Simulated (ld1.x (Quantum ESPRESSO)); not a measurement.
# Ta: pseudopotential generation

- system: tantalum (Ta, Z = 73), core [Xe] 4f14, reference valence 5d3 6s1.75 6p0 (an ion of charge +0.25), valence charge 5.
- method: PAW potential, PBE, scalar-relativistic, made with ld1.x (Quantum ESPRESSO) 7.5

## Input file
```
 &input
   title='Ta', zed=73., rel=1, dft='PBE', iswitch=3,
   config='[Xe] 4f14 5d3 6s1.75 6p0',
   nld=3, rlderiv=4.75, eminld=-3.0, emaxld=5.0, deld=0.02
 /
 &inputp
   pseudotype=3, lpaw=.true., tm=.true., lloc=-2, rcloc=2.80,
   nlcc=.true., new_core_ps=.true., rcore=0.90,
   which_augfun='BESSEL', rmatch_augfun=1.65,
   file_pseudopw='Ta.UPF', file_wfcaegen='ae.wfc', file_wfcncgen='nc.wfc', file_beta='beta', file_chi='chi', file_wfcusgen='us.wfc'
 /
6
6S  1  0   1.75   0.00  1.80  2.45  0.0
6S  1  0   0.00   0.30  1.80  2.45  0.0
6P  2  1   0.00   0.00  3.70  4.40  0.0
6P  2  1   0.00   0.15  3.70  4.40  0.0
5D  3  2   3.00   0.00  1.65  1.90  0.0
5D  3  2   0.00   0.05  1.65  1.90  0.0
 &test
   configts(1)='5d3 6s1.75 6p0'
 /
```

Command:
```bash
ld1.x < Ta.in > Ta.out
```

## Output
```
     Program LD1 v.7.5
     --------------------------- All-electron run ----------------------------

     Ta
     scalar relativistic calculation

     atomic number is 73.00
     dft =PBE   lsd =0 sic =0 latt =0  beta=0.20 tr2=1.0E-14
     Exchange-correlation= PBE
                           (   1   4   3   4   0   0   0)
     mesh =1273 r(mesh) = 100.43799 a.u. xmin = -7.00 dx = 0.01250
     1 Ry =  13.60569312 eV, c = 137.03599908

     n l     nl                  e(Ry)          e(Ha)          e(eV)
     1 0     1S 1( 2.00)     -4951.8845     -2475.9422    -67373.8207
     2 0     2S 1( 2.00)      -850.8783      -425.4392    -11576.7894
     2 1     2P 1( 6.00)      -745.5999      -372.8000    -10144.4038
     3 0     3S 1( 2.00)      -195.0173       -97.5086     -2653.3455
     3 1     3P 1( 6.00)      -163.7097       -81.8548     -2227.3837
     4 0     4S 1( 2.00)       -39.8593       -19.9296      -542.3130
     4 1     4P 1( 6.00)       -29.5913       -14.7957      -402.6108
     3 2     3D 1(10.00)      -127.2042       -63.6021     -1730.7008
     5 0     5S 1( 2.00)        -5.4889        -2.7444       -74.6802
     5 1     5P 1( 6.00)        -3.0196        -1.5098       -41.0842
     4 2     4D 1(10.00)       -16.4542        -8.2271      -223.8707
     4 3     4F 1(14.00)        -1.9390        -0.9695       -26.3812
     5 2     5D 1( 3.00)        -0.3831        -0.1916        -5.2129
     6 0     6S 1( 1.75)        -0.5083        -0.2542        -6.9161
     6 1     6P 1( 0.00)        -0.1918        -0.0959        -2.6100

     final scf error:  4.9E-15 reached in  32 iterations

     Etot =  -31209.014203 Ry,  -15604.507102 Ha, -424620.269920 eV

     Ekin =   34296.183990 Ry,   17148.091995 Ha,  466623.354655 eV
     Encl =  -77074.804748 Ry,  -38537.402374 Ha,-1048656.140915 eV
     Eh   =   12199.704894 Ry,    6099.852447 Ha,  165985.440983 eV
     Exc  =    -630.098339 Ry,    -315.049170 Ha,   -8572.924643 eV

     normalization and overlap integrals

     s(1S/1S) =  1.000000  <r> =   0.0187  <r2> =    0.0005  r(max) =   0.0116
     s(2S/2S) =  1.000000  <r> =   0.0789  <r2> =    0.0074  r(max) =   0.0670
     s(2P/2P) =  1.000000  <r> =   0.0706  <r2> =    0.0061  r(max) =   0.0549
     s(3S/3S) =  1.000000  <r> =   0.2048  <r2> =    0.0479  r(max) =   0.1891
     s(3P/3P) =  1.000000  <r> =   0.2049  <r2> =    0.0487  r(max) =   0.1868
     s(4S/4S) =  1.000000  <r> =   0.4587  <r2> =    0.2376  r(max) =   0.4262
     s(4P/4P) =  1.000000  <r> =   0.4877  <r2> =    0.2706  r(max) =   0.4480
     s(3D/3D) =  1.000000  <r> =   0.1856  <r2> =    0.0404  r(max) =   0.1529
     s(5S/5S) =  1.000000  <r> =   1.1002  <r2> =    1.3612  r(max) =   0.9847
     s(5P/5P) =  1.000000  <r> =   1.2941  <r2> =    1.9029  r(max) =   1.1298
     s(4D/4D) =  1.000000  <r> =   0.5231  <r2> =    0.3173  r(max) =   0.4593
     s(4F/4F) =  1.000000  <r> =   0.6395  <r2> =    0.5211  r(max) =   0.4424
     s(5D/5D) =  1.000000  <r> =   2.2136  <r2> =    6.0130  r(max) =   1.5833
     s(6S/6S) =  1.000000  <r> =   3.2360  <r2> =   11.9137  r(max) =   2.7443
     s(6P/6P) =  1.000000  <r> =   4.6229  <r2> =   24.6861  r(max) =   3.7511

     ------------------------ End of All-electron run ------------------------

     --------------------- Generating PAW atomic setup --------------------

      Generating local potential from pseudized AE potential:
      Matching radius rcloc =   2.8000
      Enforcing V''(0)=0 (lloc=-2)

      Local pseudo, rcloc= 2.814 Estimated cut-off energy=     3.98 Ry

      Computing core charge for nlcc:

       r > 0.90 : true rho core
      Core charge pseudized with two Bessel functions
      Integrated core pseudo-charge :  30.11
      Wfc-us  6S rcutus= 2.422  Estimated cut-off energy=    20.63 Ry
      Wfc-us  6S rcutus= 2.422  Estimated cut-off energy=     8.17 Ry
      Wfc-us  6P rcutus= 4.413  Estimated cut-off energy=     3.96 Ry
      Wfc-us  6P rcutus= 4.413  Estimated cut-off energy=     5.03 Ry
      Wfc-us  5D rcutus= 1.886  Estimated cut-off energy=    31.70 Ry
      Wfc-us  5D rcutus= 1.886  Estimated cut-off energy=    32.80 Ry

     Required augmentation: BESSEL   radius:    1.650000
     Suggested rho cutoff for augmentation:  35.83 Ry

     Estimated PAW energy = -635.332137 Ryd

     The PAW screened D coefficients
    -1.84007    -0.44918     0.00000     0.00000     0.00000     0.00000
    -0.44918     0.25933     0.00000     0.00000     0.00000     0.00000
     0.00000     0.00000     0.20434     0.17563     0.00000     0.00000
     0.00000     0.00000     0.17563     0.15363     0.00000     0.00000
     0.00000     0.00000     0.00000     0.00000    -1.54792    -1.17209
     0.00000     0.00000     0.00000     0.00000    -1.17209    -0.89005

     The PAW descreened D coefficients (US)
    -3.81475    -0.14142     0.00000     0.00000     0.00000     0.00000
    -0.14142     0.33452     0.00000     0.00000     0.00000     0.00000
     0.00000     0.00000     0.09868     0.08684     0.00000     0.00000
     0.00000     0.00000     0.08684     0.07746     0.00000     0.00000
     0.00000     0.00000     0.00000     0.00000    -1.42151    -1.06969
     0.00000     0.00000     0.00000     0.00000    -1.06969    -0.80721

     ------------------- End of pseudopotential generation -------------------

     --------------------------- All-electron run ----------------------------

     Ta
     scalar relativistic calculation

     atomic number is 73.00
     dft = SLA  PW   PBX  PBC   lsd =0 sic =0 latt =0  beta=0.20 tr2=1.0E-14
     Exchange-correlation=  SLA  PW   PBX  PBC
                           (   1   4   3   4   0   0   0)
     mesh =1273 r(mesh) = 100.43799 a.u. xmin = -7.00 dx = 0.01250
     1 Ry =  13.60569312 eV, c = 137.03599908

     n l     nl                  e(Ry)          e(Ha)          e(eV)
     1 0     1S 1( 2.00)     -4951.8845     -2475.9422    -67373.8207
     2 0     2S 1( 2.00)      -850.8783      -425.4392    -11576.7894
     2 1     2P 1( 6.00)      -745.5999      -372.8000    -10144.4038
     3 0     3S 1( 2.00)      -195.0173       -97.5086     -2653.3455
     3 1     3P 1( 6.00)      -163.7097       -81.8548     -2227.3837
     4 0     4S 1( 2.00)       -39.8593       -19.9296      -542.3130
     4 1     4P 1( 6.00)       -29.5913       -14.7957      -402.6108
     3 2     3D 1(10.00)      -127.2042       -63.6021     -1730.7008
     5 0     5S 1( 2.00)        -5.4889        -2.7444       -74.6802
     5 1     5P 1( 6.00)        -3.0196        -1.5098       -41.0842
     4 2     4D 1(10.00)       -16.4542        -8.2271      -223.8707
     4 3     4F 1(14.00)        -1.9390        -0.9695       -26.3812
     5 2     5D 1( 3.00)        -0.3831        -0.1916        -5.2129
     6 0     6S 1( 1.75)        -0.5083        -0.2542        -6.9161
     6 1     6P 1( 0.00)        -0.1918        -0.0959        -2.6100

     final scf error:  4.9E-15 reached in  32 iterations

     Etot =  -31209.014203 Ry,  -15604.507102 Ha, -424620.269920 eV

     Ekin =   34296.183990 Ry,   17148.091995 Ha,  466623.354655 eV
     Encl =  -77074.804748 Ry,  -38537.402374 Ha,-1048656.140915 eV
     Eh   =   12199.704894 Ry,    6099.852447 Ha,  165985.440983 eV
     Exc  =    -630.098339 Ry,    -315.049170 Ha,   -8572.924643 eV

     normalization and overlap integrals

     s(1S/1S) =  1.000000  <r> =   0.0187  <r2> =    0.0005  r(max) =   0.0116
     s(2S/2S) =  1.000000  <r> =   0.0789  <r2> =    0.0074  r(max) =   0.0670
     s(2P/2P) =  1.000000  <r> =   0.0706  <r2> =    0.0061  r(max) =   0.0549
     s(3S/3S) =  1.000000  <r> =   0.2048  <r2> =    0.0479  r(max) =   0.1891
     s(3P/3P) =  1.000000  <r> =   0.2049  <r2> =    0.0487  r(max) =   0.1868
     s(4S/4S) =  1.000000  <r> =   0.4587  <r2> =    0.2376  r(max) =   0.4262
     s(4P/4P) =  1.000000  <r> =   0.4877  <r2> =    0.2706  r(max) =   0.4480
     s(3D/3D) =  1.000000  <r> =   0.1856  <r2> =    0.0404  r(max) =   0.1529
     s(5S/5S) =  1.000000  <r> =   1.1002  <r2> =    1.3612  r(max) =   0.9847
     s(5P/5P) =  1.000000  <r> =   1.2941  <r2> =    1.9029  r(max) =   1.1298
     s(4D/4D) =  1.000000  <r> =   0.5231  <r2> =    0.3173  r(max) =   0.4593
     s(4F/4F) =  1.000000  <r> =   0.6395  <r2> =    0.5211  r(max) =   0.4424
     s(5D/5D) =  1.000000  <r> =   2.2136  <r2> =    6.0130  r(max) =   1.5833
     s(6S/6S) =  1.000000  <r> =   3.2360  <r2> =   11.9137  r(max) =   2.7443
     s(6P/6P) =  1.000000  <r> =   4.6229  <r2> =   24.6861  r(max) =   3.7511

     ------------------------ End of All-electron run ------------------------

     Computing logarithmic derivative in   4.72709

       Warning: n=1, l=0 expected 0 nodes, found 1
       Setting wfc to zero for this iteration
       (This warning will only be printed once per wavefunction)

       Zero norm: self consistency problem; state:  2 (l=  0, j=0.0)

 %%%%%%%%%%%%%%%%%%%%%%%%%%%%%%%%%%%%%%%%%%%%%%%%%%%%%%%%%%%%%%%%%%%%%%%%%%%%%%
     Error in routine new_paw_hamiltonian (1):
     negative rho
 %%%%%%%%%%%%%%%%%%%%%%%%%%%%%%%%%%%%%%%%%%%%%%%%%%%%%%%%%%%%%%%%%%%%%%%%%%%%%%

     stopping ...
```

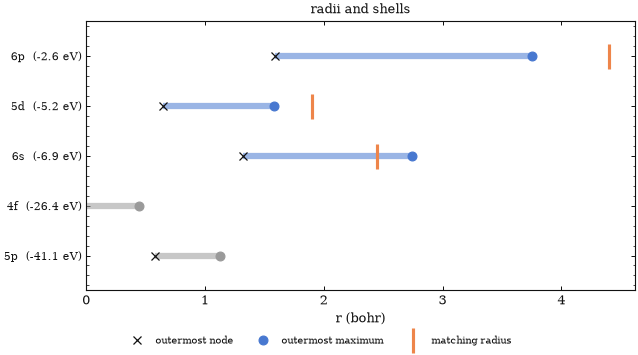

Outer shells of the all-electron reference atom: each bar runs from the outermost node (or the nucleus) to the outermost maximum of u(r); the tick is the radius chosen for the pseudo-wave. Shells without a tick have no pseudo-wave of their own. Levels, nodes and maxima are from ld1.x, scalar-relativistic.

- Radii against the shells: 6s: 2.45 bohr, between node and maximum; 5d: 1.90 bohr, outside the maximum; 6p: 4.40 bohr, outside the maximum.

## Outcome

- outcome: ended with an error
- hardware: 1 CPU thread, shared host

## What went wrong

The generator stopped with the message “new_paw_hamiltonian: negative rho”. In words: the spherical valence density built from the smooth waves and the augmentation charge turned negative at some radius.

Timing: the calculation behind this lasted 0.49 s of wall time on one thread (processor not recorded).
